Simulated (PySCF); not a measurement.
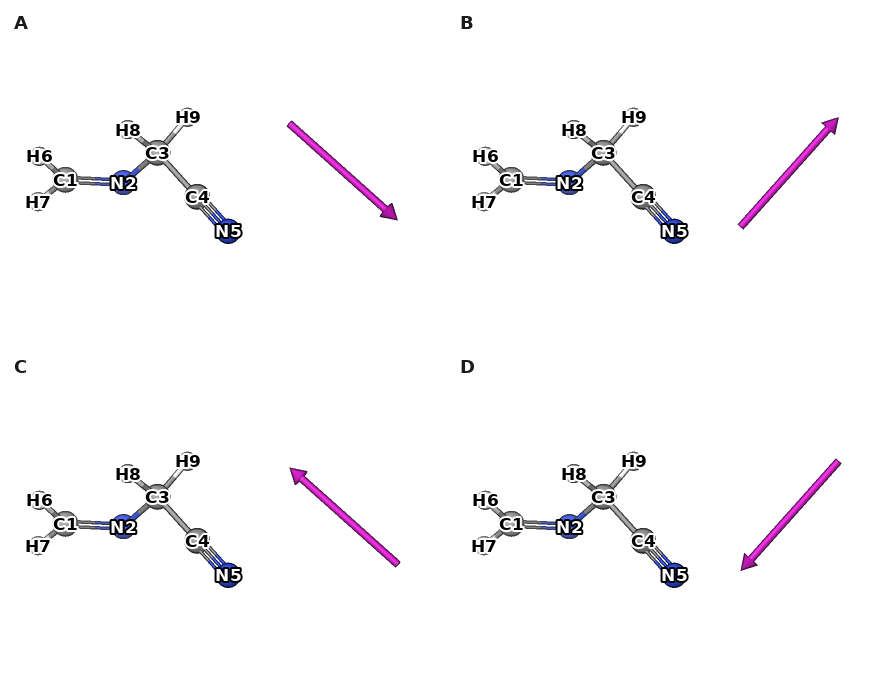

The same molecule four times, each with an arrow. The computed structure is the end point of a PBE0-D3(BJ)/def2-SVP optimisation. No frequency run is at hand to confirm it as a minimum. Properties computed with PBE0/pcSseg-1 in acetonitrile (IEF-PCM) (PySCF 2.14.0).

Question: Which arrow points along the dipole moment, from the negative to the positive end?

Answer: C. The dipole moment is 6.05 D; it points from the side of N5 to the side of H6 (the outermost atoms at the two ends).

The PBE0/pcSseg-1 NMR shielding run behind this (9 atoms in its input) needed 8.8 s of wall time on one thread of Intel Xeon Platinum 8259CL, with a peak memory of 0.51 GiB. The host was shared with other jobs, which can slow a run.
